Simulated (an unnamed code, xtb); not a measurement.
# Ligand exchange: HCl + CH6Cl2Si2 → SiH3Cl + SiH(CH3)Cl2

Species: HCl (hydrogen chloride), singlet; CH6Cl2Si2 `[SiH3]C[SiH](Cl)Cl`, singlet; SiH3Cl (chlorosilane) `[SiH3]Cl`, singlet; SiH(CH3)Cl2 (methyldichlorosilane), singlet. The partners trade H for SiH3: Cl–H and C–SiH3 bonds give way to Cl–SiH3 and C–H.

Shapes, held fixed at every level: PBE0-D4/def2-TZVP. Flexible molecules stand in one conformer, not always the lowest. Programs: unnamed code, xtb 6.7.1. The zero-point and thermal change to 298 K, harmonic and unscaled (PBE0-D4/def2-TZVP), is +7.0 kJ/mol.

```csv
level,kind,ΔH(298 K) (kJ/mol),less CCSD(T)/CBS estimate,core time (sum over the molecules)
GFN2-xTB,semi-empirical,-141.0,-58.9,-
SPW92/def2-TZVPP,LDA,-74.9,+7.2,12 s
r2SCAN-D4/def2-TZVPP,meta-GGA,-85.6,-3.5,44 s
B3LYP-D4/def2-TZVPP,global hybrid,-83.9,-1.8,45 s
PBE0-D4/def2-TZVPP,global hybrid,-81.2,+0.9,29 s
r2SCAN0-D4/def2-TZVPP,global hybrid,-86.0,-3.9,50 s
B2PLYP/def2-TZVPP,double hybrid,-89.4,-7.3,44 s
CCSD(T)/def2-SVP,coupled cluster or CI,-75.5,+6.6,28 s
CCSD(T)/CBS estimate,coupled cluster or CI,-82.1,0.0,20 min
```

The highest level, CCSD(T)/CBS estimate, gives ΔH(298 K) = -82.1 kJ/mol; the levels span -141.0 to -74.9. GFN2-xTB strays far from the other rows. The column of differences is taken from that level and isn't an error. No measured value is set beside it here. The CBS estimate extrapolates MP2 from def2-TZVPP and def2-QZVPP and adds CCSD(T) − MP2 in the triple-zeta set, cores frozen. Core time is wall time times threads, on shared x86 and Arm servers, and rough.

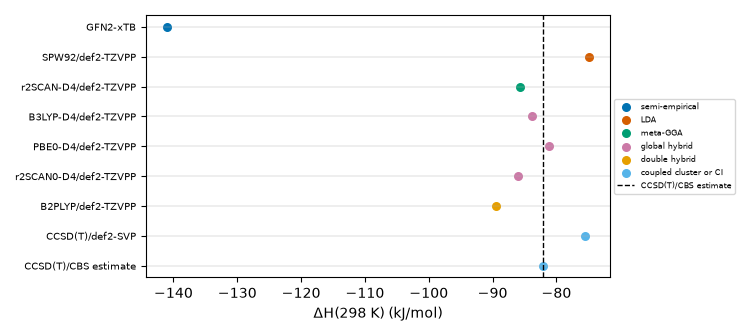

The values of the table, level by level.

Run times on various Arm Neoverse and Intel Xeon processors (where recorded), for example: PBE0-D4/def2-TZVP vibrational analysis in the unnamed code (4 runs, 2 to 11 atoms), 1.5 s to 4 min each on 2 to 4 threads. The times give a sense of scale. Some hosts were shared with other jobs. The unnamed code was a development build.
